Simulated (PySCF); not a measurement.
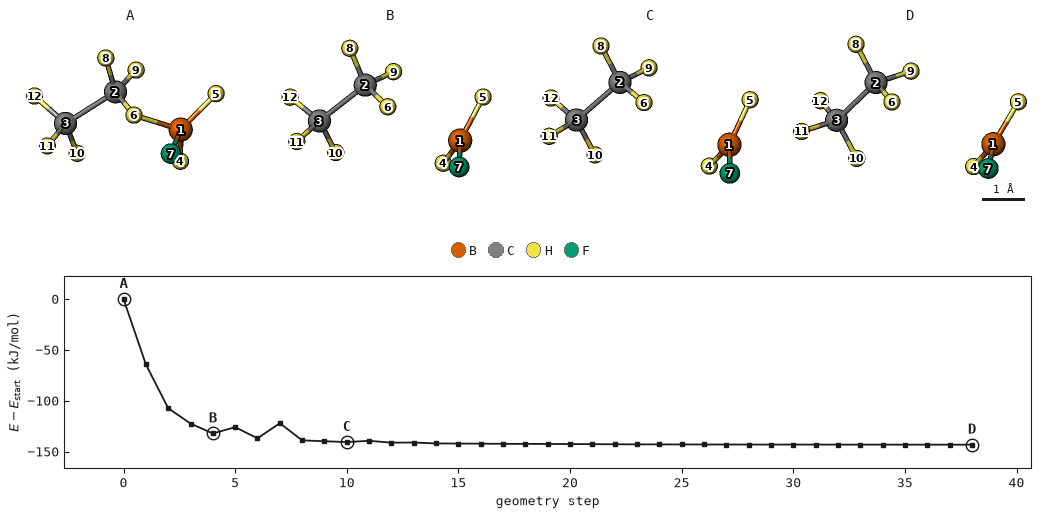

Frames of a relaxation of C2H8BF (started from a transition state, displaced along its imaginary mode), marked on the history of the run. A ball-and-stick model, seen at a tilt.

Computed with PySCF 2.14.0, RKS PBE0-D4/def2-TZVP, density fitting. 

Describe the path.

Answer. Over 38 geometry steps the energy falls by 143.1 kJ/mol. The largest move after the best rigid fit is that of F7, 1.01 Å. By element the largest moves are F 1.01 Å, B 0.88 Å, H 0.81 Å, C 0.58 Å. Among the contacts that change: B1–H6 1.340 → 2.868 Å, B1–C2 1.845 → 3.226 Å, B1–F7 1.453 → 1.318 Å, B1–H5 1.228 → 1.197 Å. Bonds break, among them: B1–H6 (1.34 → 2.87 Å). Bond angles that change, for instance: H6–C2–H9 129.1° → 108.2°, H6–C2–H8 90.3° → 107.1°, H4–B1–H5 116.5° → 124.3°. From step 0 to 4: F7 moves most (0.76 Å), energy −132.1 kJ/mol. From step 4 to 10: F7 moves most (0.30 Å), energy −8.45 kJ/mol. From step 10 to 38: H6 moves most (0.40 Å), energy −2.58 kJ/mol.

| step | E − E(0), kJ/mol |
| --- | --- |
| 0 | 0.00 |
| 1 | -64.25 |
| 2 | -107.27 |
| 3 | -122.38 |
| 4 | -132.11 |
| 5 | -125.95 |
| 6 | -136.92 |
| 7 | -122.02 |
| 8 | -138.89 |
| 9 | -139.79 |
| 10 | -140.56 |
| 11 | -139.35 |
| 13 | -141.02 |
| 14 | -141.94 |
| 16 | -142.17 |
| 17 | -142.31 |
| 19 | -142.42 |
| 20 | -142.53 |
| 22 | -142.76 |
| 23 | -142.83 |
| 25 | -142.92 |
| 26 | -142.96 |
| 28 | -143.02 |
| 29 | -143.04 |
| 31 | -143.07 |
| 32 | -143.09 |
| 34 | -143.11 |
| 35 | -143.12 |
| 37 | -143.14 |
| 38 | -143.14 |

Timing: the PBE0-D4/def2-TZVP run behind this (12 atoms in its input) took 12 min of wall time on 4 threads of Intel Xeon at 2.5 GHz. The host was shared, so the time is rough.
